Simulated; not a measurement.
# Zr2H3: a closer look at a trial structure, part 2 of 2

Aim: for this structure of Zr2H3, get its elastic tensor and repeat the electronic structure at other levels of theory.

DFT PBE, scalar-relativistic, plane waves, PAW. The steps go on from the part before.

### 3 The same geometry with LDA

File input.yaml:

```yaml
crystal:
  lattice:
    - [1.6600279102, 0.9584175775, 11.4231901986]
    - [-1.6600279102, 0.9584175775, 11.4231901986]
    - [0.0, -1.9168351049, 11.4231902028]
  atoms:
    - { symbol: Zr, position: [0.369799, 0.369799, 0.369799] }
    - { symbol: Zr, position: [0.542688, 0.542688, 0.542688] }
    - { symbol: Zr, position: [0.123718, 0.123718, 0.123718] }
    - { symbol: Zr, position: [0.962006, 0.962006, 0.962006] }
    - { symbol: H, position: [0.432712, 0.432712, 0.432712] }
    - { symbol: H, position: [0.897709, 0.897709, 0.897709] }
    - { symbol: H, position: [0.80926, 0.80926, 0.80926] }
    - { symbol: H, position: [0.18552, 0.18552, 0.18552] }
    - { symbol: H, position: [0.061993, 0.061993, 0.061993] }
    - { symbol: H, position: [0.603366, 0.603366, 0.603366] }
basis:
  ecutwfc: 420
kpoints:
  mp_grid: { grid: [12, 12, 12] }
  band_path:
    path:
      - [[0.0, 0.0, 0.0], [-0.5, -0.5, -0.5], [-0.5, -0.17135959, -0.82864041]]
      - [[-0.17135959, 0.17135959, -0.5], [0.0, 0.0, -0.5], [0.0, 0.0, 0.0], [0.0, 0.33567979, -0.33567979]]
      - [[-0.33567979, 0.0, -0.66432021], [-0.5, 0.0, -0.5], [0.0, 0.0, 0.0]]
    npoints: 14
hamiltonian:
  xc: lda
scf:
  occupations: { method: gaussian, width: 0.1 }
  n_extra_bands: 25
output:
  forces: true
  stress: true
  eigenvalues: true
  populations: true
  dos: { projected: true, de: 0.02, nscf_kmesh: { grid: [15, 15, 15] } }
  bader: true
```

Launch:

```console
$ dft run input.yaml --threads 4 --pin off --max-ram 8192MiB --backend cpu --events-out ev --progress --plain --runs-dir out
```

Standard output:

```text
Warning: RAYON_NUM_THREADS=4 ignored (pool sized by the plan → 4); use --threads N
basis.fft_grid_basis auto: the FFT boxes are laid along the combinations [[1, 0, -1], [0, 1, -1], [0, 0, 1]] of the cell's own vectors, 3.320, 3.320 and 11.583 Å long. The dense box has 24×24×80 points. Along the cell's own vectors, as sized, it would have 80×80×80, 11.11 times as many. Of the 6 symmetry operations that the crystal satisfies within crystal.symmetry.tolerance (time reversal apart; of a slab, those that keep its plane) the dense box along the cell's own vectors carries 6, and the one as laid loses 4 of those. basis.fft_grid_basis: typed keeps the cell's own vectors: state it where this run's energies or levels are differenced outside the engine with another run's, or held beside a run that keeps those vectors.
scf.n_extra_bands = 25 over 27 filled bands (N_el = 54.0): the run solves 52 bands
Engine: dft, aarch64-unknown-linux-gnu
Pseudopotentials: kind: paw
Pseudopotential: Zr, paw, valence charge 12, recommended cutoff 420 eV (normal), Zr.paw
Pseudopotential: H, paw, valence charge 1, recommended cutoff 420 eV (normal), H.paw
Functional definition: SPW92
  exchange = slater_x
  correlation = pw_c
Crystal: 10 atoms, lattice volume = 109.046 Å³
Basis set: ecut = 420 eV, 2157 PW (Γ), FFT grids on a1−a3, a2−a3, a3
Bands: 52, of which v1, the nominal top of the filled ones, is band 27 counted from 1 (26 counted from 0)
Symmetry: 6 space group operations
Space group: R3m (ITA 160), of the structure as read, at distance tolerance 4.8e-5 Å
k-points: 189 of 1728 (time reversal used)
Non-local potential: Zr, projectors of the file, l = 0: 3, l = 1: 2, l = 2: 2, l = 3: 2
Non-local potential: H, projectors of the file, l = 0: 2, l = 1: 1
PAW form: soft (Blöchl's): semilocal exchange-correlation on the pseudo side does not see the compensation charge
PAW frozen core: Zr, regenerated for the run's functional, and the local potential with it (the file was generated under x = pbe(κ = 0.804, μ = 0.2195149727645171), c = pbe(β = 0.06672455060314922))
PAW one-centre angular grid: Zr, 590 points (default); XC on 64 Gauss nodes
PAW one-centre angular grid: H, 110 points (default); XC on 64 Gauss nodes
Initial density: superposition of atomic densities (neutral atoms: chi_scale 0, normalization atom), corrected by the library's trained network
Initial wavefunctions: pseudopotential atomic-orbital guess
Functional: x = slater, c = lda
SCF iter   1: F=—  HF=-16408.793995 eV  |F-HF|=—  |Δ(HF+E_count)|=         —  Δρ=9.83e-3  dr2=1.73e-1  ethr=1.77e-3  ⟨swp⟩=5.0  Hψ=37270  notcnv=0  defer=704
preconditioner: auto → Kerker (q_TF=auto, 2.427 Å⁻¹)  [metal: Δε(μ)=0.002 eV  Ē_g=9.091 eV  σ=0.100 eV  W_gap=0.01  n_scr=32 (ndim 8)  ℏωp=16.7 eV  f_vac=0.000  D(μ)=2.81/eV (n_scr^D=6)]
SCF iter   2: F=—  HF=-16408.772367 eV  |F-HF|=—  |Δ(HF+E_count)|=   2.16e-2  Δρ=5.89e-3  dr2=6.59e-2  ethr=3.21e-4  ⟨swp⟩=1.0  Hψ=11340  notcnv=0  defer=1043
SCF iter   3: F=—  HF=-16408.758406 eV  |F-HF|=—  |Δ(HF+E_count)|=   1.40e-2  Δρ=8.34e-4  dr2=2.08e-3  ethr=1.22e-4  ⟨swp⟩=2.0  Hψ=8118  notcnv=0  defer=1043
SCF iter   4: F=—  HF=-16408.758059 eV  |F-HF|=—  |Δ(HF+E_count)|=   3.47e-4  Δρ=1.73e-4  dr2=4.60e-5  ethr=3.84e-6  ⟨swp⟩=2.0  Hψ=7753  notcnv=0  defer=1043
SCF iter   5: F=—  HF=-16408.758052 eV  |F-HF|=—  |Δ(HF+E_count)|=   6.58e-6  Δρ=4.92e-5  dr2=6.15e-6  ethr=8.52e-8  ⟨swp⟩=1.9  Hψ=10426  notcnv=0  defer=1294
SCF iter   6: F=—  HF=-16408.758051 eV  |F-HF|=—  |Δ(HF+E_count)|=   1.14e-6  Δρ=9.57e-6  dr2=2.30e-7  ethr=1.14e-8  ⟨swp⟩=2.0  Hψ=8176  notcnv=0  defer=1307
SCF iter   7: F=-16408.758051 eV  HF=-16408.758051 eV  |F-HF|=9.70e-9  |Δ(HF+E_count)|=   5.09e-8  Δρ=2.22e-6  dr2=1.38e-8  ethr=1.85e-10  ⟨swp⟩=10.3  Hψ=47799  notcnv=0
SCF 1 converged in 7 iterations: F = -16408.758051 eV  dr2 = 1.38e-8
NSCF: frozen V_eff on 101 k-points
NSCF: frozen V_eff on 344 k-points
SCF converged after 7 iterations
Free energy (F): -16408.758051 eV
Harris-Foulkes:  -16408.758051 eV  (|F-HF|=9.70e-9)
Internal energy: -16408.741857 eV  (E = F + TS)
E sigma→0 (E₀):  -16408.749954 eV
Entropy (-TS):   -0.016194 eV (-1.619 meV/atom)
Fermi energy:    12.217035 eV
--- Per-component energies (eV) ---
  E_band       = -453.894523
  E_kinetic    = 1416.933098
  E_local      = -2693.329367  (includes V_loc(G=0)·N_el)
  E_nonlocal   = 341.840287
  E_hartree    = 826.451053
  E_xc         = -697.685208
  E_vxc        = -835.287208  (∫ρ·V_xc dr)
  E_paw        = -11398.808924  (= ΣΔE_a)
  E_vpaw       = -336.946447  (= ΣTr[D̂ρ^β])
  E_aug_tail   = -0.006919  (compensation charges beyond the density's cutoff)
  E_ewald      = -4205.617482
  E_core_change = 1.481604  (= ΣΔE_core)
  E_smearing   = -0.016194  (= −TS)
  E_closure    = 0.000000  (closes the sum)
  Σ components = -16408.758051   (vs F -16408.758051, Δ=0.00e0)
--- Forces (eV/Å), atoms counted from 1 ---
  atom   1  Zr     0.00000000    -0.00000000    -0.00861843
  atom   2  Zr     0.00000000    -0.00000000    -0.00446259
  atom   3  Zr     0.00000000     0.00000000     0.01182970
  atom   4  Zr     0.00000000     0.00000000     0.00371438
  atom   5  H      0.00000000     0.00000000     0.01302932
  atom   6  H      0.00000000     0.00000000     0.00559514
  atom   7  H      0.00000000    -0.00000000    -0.02829044
  atom   8  H      0.00000000     0.00000000     0.01634613
  atom   9  H      0.00000000    -0.00000000    -0.02359120
  atom  10  H      0.00000000     0.00000000     0.01446978
  max |Σ_I F_I| component: 2.18e-5 eV/Å
--- Stress (GPa, compression-positive) ---
       -6.182291       0.000000       0.000000
        0.000000      -6.182291       0.000000
        0.000000       0.000000      -5.897865
  P = ⅓ Tr σ = -6.0875 GPa (-60.875 kbar)
--- Band table (eV; the first three rows and the last of 189) ---
  k-point 0: bands = ["-36.8166", "-36.5627", "-36.5099", "-36.4146", "-15.0883", "-14.8078", "-14.7368", "-14.6397", "-14.6397", "-14.3588", "-14.3588", "-14.3452", "-14.3042", "-14.3042", "-14.1748", "-14.1748", "3.1805", "4.2721", "5.4179", "6.1072", "8.1944", "9.4154", "10.8388", "12.2850", "12.2850", "12.3541", "12.6592", "12.6592", "12.8514", "12.8514", "13.0824", "13.0824", "13.3484", "14.5422", "14.5422", "14.9981", "14.9981", "15.2818", "15.2818", "16.1453", "16.1453", "16.1546", "17.7733", "18.9471", "19.1024", "21.2921", "22.1603", "22.7974", "23.6368", "24.9468", "24.9468", "25.2041"]
  k-point 1: bands = ["-36.8120", "-36.5580", "-36.5050", "-36.4112", "-15.0746", "-14.8042", "-14.7438", "-14.6719", "-14.6491", "-14.4025", "-14.3769", "-14.3683", "-14.3144", "-14.3138", "-14.2103", "-14.1823", "3.3407", "4.4062", "5.5370", "6.2164", "8.0659", "9.2240", "10.7491", "11.7719", "12.1663", "12.4350", "12.5216", "12.6269", "12.8096", "12.9749", "12.9934", "13.2006", "13.9384", "14.4630", "14.6312", "14.8018", "14.8960", "15.3497", "15.3903", "16.1916", "16.3160", "16.6401", "17.9181", "19.2301", "19.4982", "21.0551", "22.1908", "22.8241", "23.0414", "24.5875", "24.8128", "24.9641"]
  k-point 2: bands = ["-36.7992", "-36.5452", "-36.4915", "-36.4020", "-15.0369", "-14.8308", "-14.7928", "-14.6983", "-14.6745", "-14.5181", "-14.4682", "-14.3941", "-14.3502", "-14.3399", "-14.2870", "-14.2026", "3.7899", "4.7656", "5.8352", "6.5032", "7.7583", "8.7030", "10.4973", "11.3790", "11.7609", "11.9712", "12.5201", "12.8351", "12.8457", "13.2090", "13.3528", "13.5282", "13.5603", "14.4126", "14.5073", "14.7905", "15.3104", "15.5187", "16.0463", "16.2531", "16.8529", "17.5843", "18.0467", "19.5638", "20.5473", "20.8176", "21.7673", "22.1560", "23.2650", "24.1473", "24.2785", "24.8888"]
  k-point 188: bands = ["-36.8166", "-36.5629", "-36.5097", "-36.4147", "-15.0568", "-14.9147", "-14.6421", "-14.6397", "-14.6397", "-14.3645", "-14.3589", "-14.3589", "-14.3041", "-14.3041", "-14.1749", "-14.1749", "3.2571", "4.0596", "5.8202", "5.8674", "8.1140", "9.5262", "11.1097", "11.5741", "12.2827", "12.2827", "12.6173", "12.6173", "12.8838", "12.8838", "13.1322", "13.1322", "14.0669", "14.4671", "14.4671", "14.8532", "14.8532", "15.5407", "15.5407", "15.7025", "16.0750", "16.0750", "17.9528", "18.9424", "19.7336", "20.5191", "22.0265", "22.6909", "23.4657", "24.8651", "24.8651", "25.2053"]
--- Löwdin populations: 10 sites ---
  site symbol       q [e]
     0     Zr     11.7584
     1     Zr     11.6155
     2     Zr     11.6853
     3     Zr     11.7009
     4      H      1.1618
     5      H      1.1559
     6      H      1.1342
     7      H      1.1577
     8      H      1.1700
     9      H      1.1765
  spilling = 0.005256 (of n_electrons = 54.000000)
--- Bader charges: 10 sites ---
  site symbol  charge [e]  shift [e]
     0     Zr      0.6018     0.0004
     1     Zr      1.3689     0.0009
     2     Zr      1.4037     0.0011
     3     Zr      0.7905     0.0003
     4      H     -0.6780     0.0004
     5      H     -0.7092     0.0005
     6      H     -0.6714     0.0005
     7      H     -0.6883     0.0005
     8      H     -0.7230     0.0004
     9      H     -0.6950     0.0003
  estimated error of the sums over rays = 4.5e-4 e
```

Wall time 73 s (4 threads of Arm Neoverse V2, shared host); peak memory 1.4 GiB.

Site by site:

```
atom  Löwdin electrons  Bader charge (e)  Bader volume (Å³)
 Zr1             11.76             +0.60               20.6
 Zr2             11.62             +1.37               15.6
 Zr3             11.69             +1.40               15.0
 Zr4             11.70             +0.79               19.2
  H5              1.16             -0.68                6.3
  H6              1.16             -0.71                6.4
  H7              1.13             -0.67                6.5
  H8              1.16             -0.69                6.2
  H9              1.17             -0.72                6.7
 H10              1.18             -0.69                6.5
```

The Löwdin counts miss 0.28 of the 54 electrons, which the atomic orbitals do not span, so they are no charges.

From bands.tsv, the levels nearest the Fermi level at the path's corners, in eV from the Fermi level:

| point | band 24 | band 25 | band 26 | band 27 | band 28 | band 29 | band 30 | band 31 |
| --- | --- | --- | --- | --- | --- | --- | --- | --- |
| Γ | 0.07 | 0.07 | 0.14 | 0.44 | 0.44 | 0.63 | 0.63 | 0.86 |
| T | -0.64 | 0.07 | 0.07 | 0.40 | 0.40 | 0.67 | 0.67 | 0.92 |
| H2 | -1.54 | -1.14 | -0.91 | -0.68 | -0.35 | 0.12 | 1.48 | 1.56 |
| H0 | -1.54 | -1.14 | -0.91 | -0.68 | -0.35 | 0.12 | 1.48 | 1.56 |
| L | -2.12 | -1.20 | -0.94 | -0.35 | 0.71 | 0.84 | 0.86 | 2.80 |
| Γ | 0.07 | 0.07 | 0.14 | 0.44 | 0.44 | 0.63 | 0.63 | 0.86 |
| S0 | -1.54 | -1.15 | -0.90 | -0.69 | -0.35 | 0.12 | 1.49 | 1.55 |
| S2 | -1.54 | -1.15 | -0.90 | -0.69 | -0.35 | 0.12 | 1.49 | 1.55 |
| F | -2.09 | -1.23 | -0.87 | -0.29 | 0.44 | 0.85 | 1.66 | 1.77 |
| Γ | 0.07 | 0.07 | 0.14 | 0.44 | 0.44 | 0.63 | 0.63 | 0.86 |

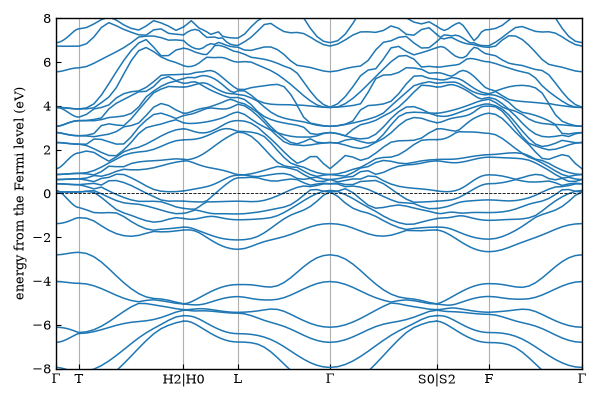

Bands along the path. Deeper bands lie below the window drawn.

States per cell in windows of 1 eV, from dos.tsv and pdos.tsv (zero at the Fermi level):

| from | to | total | Zr 5s | Zr 4d | H 1s |
| --- | --- | --- | --- | --- | --- |
| -8 | -7 | 1.01 | 0.34 | 0.09 | 0.48 |
| -7 | -6 | 2.92 | 0.45 | 0.91 | 1.42 |
| -6 | -5 | 3.94 | 0.20 | 1.60 | 1.99 |
| -5 | -4 | 3.36 | 0.08 | 1.24 | 1.92 |
| -4 | -3 | 0.34 | 0.01 | 0.16 | 0.16 |
| -3 | -2 | 1.32 | 0.19 | 1.02 | 0.07 |
| -2 | -1 | 3.85 | 0.41 | 3.16 | 0.14 |
| -1 | 0 | 4.92 | 0.21 | 4.35 | 0.17 |
| 0 | 1 | 4.52 | 0.11 | 4.22 | 0.06 |
| 1 | 2 | 4.83 | 0.08 | 4.55 | 0.07 |
| 2 | 3 | 4.78 | 0.09 | 4.41 | 0.11 |
| 3 | 4 | 6.01 | 0.15 | 5.43 | 0.20 |
| 4 | 5 | 4.82 | 0.29 | 3.77 | 0.47 |
| 5 | 6 | 2.88 | 0.52 | 1.35 | 0.61 |

Below -8 eV lie 32 or so more states.

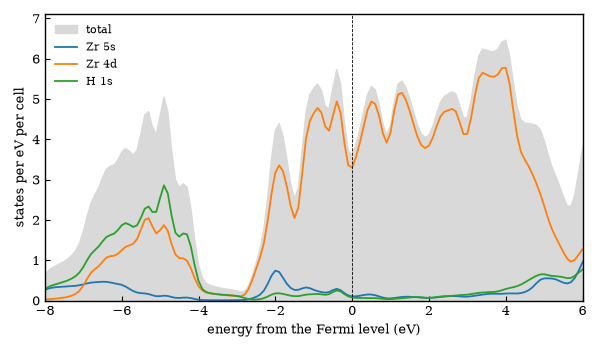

Total and projected density of states, smoothed over about 0.40 eV.

### 4 The same system, input altered

Changes to input.yaml since step 3:

```diff
@@ -20,8 +20,2 @@
   mp_grid: { grid: [12, 12, 12] }
-  band_path:
-    path:
-      - [[0.0, 0.0, 0.0], [-0.5, -0.5, -0.5], [-0.5, -0.17135959, -0.82864041]]
-      - [[-0.17135959, 0.17135959, -0.5], [0.0, 0.0, -0.5], [0.0, 0.0, 0.0], [0.0, 0.33567979, -0.33567979]]
-      - [[-0.33567979, 0.0, -0.66432021], [-0.5, 0.0, -0.5], [0.0, 0.0, 0.0]]
-    npoints: 14
 hamiltonian:
@@ -30,9 +24,8 @@
   occupations: { method: gaussian, width: 0.1 }
-  n_extra_bands: 25
+  max_iter: 60
 output:
   forces: true
+  eigenvalues: true
   stress: true
-  eigenvalues: true
-  populations: true
-  dos: { projected: true, de: 0.02, nscf_kmesh: { grid: [15, 15, 15] } }
-  bader: true
+magnetization:
+  spin_polarized: 2.5
```

Launch:

```console
$ dft run input.yaml --threads 4 --pin off --max-ram 8192MiB --backend cpu --events-out ev --progress --plain --runs-dir out
```

Standard output:

```text
Error: YAML parse error: error: line 31 column 19: invalid boolean (strict mode expects true/false)
  --> <input>:31:19
   |
29 |   stress: true
30 | magnetization:
31 |   spin_polarized: 2.5
   |                   ^ invalid boolean (strict mode expects true/false)
```

Wall time 0.02 s (4 threads of Arm Neoverse V2, shared host); peak memory 0.021 GiB.

### 5 Reading the log

Nothing was computed: the input was turned down at the start. It says: «line 31 column 19: invalid boolean (strict mode expects true/false)»

In the input, magnetization.spin_polarized is 2.5. The key wants another kind of value (number, word, list or true/false) than the one typed.

Remedy: delete magnetization.spin_polarized (the default then holds).

### 6 The levels side by side

```csv
level,gap (eV),pressure (GPa),CPU time,against the first
PBE,0.00,0.0,5.7 min,× 1
LDA,0.00,-6.1,4.8 min,× 0.85
```

All at the geometry relaxed with the first.

### 7 Results

The summary covers parts 1 to 2.

```
                       quantity                                  value
                      gap (LDA)                           none (metal)
states at the Fermi level (LDA)                   3.03 per eV per cell
            Bader charges (LDA)  Zr +0.60 to +1.40, H -0.72 to -0.67 e
```

All levels find a metal. At this fixed cell LDA gives -6.1 GPa, so it would relax to a smaller volume.
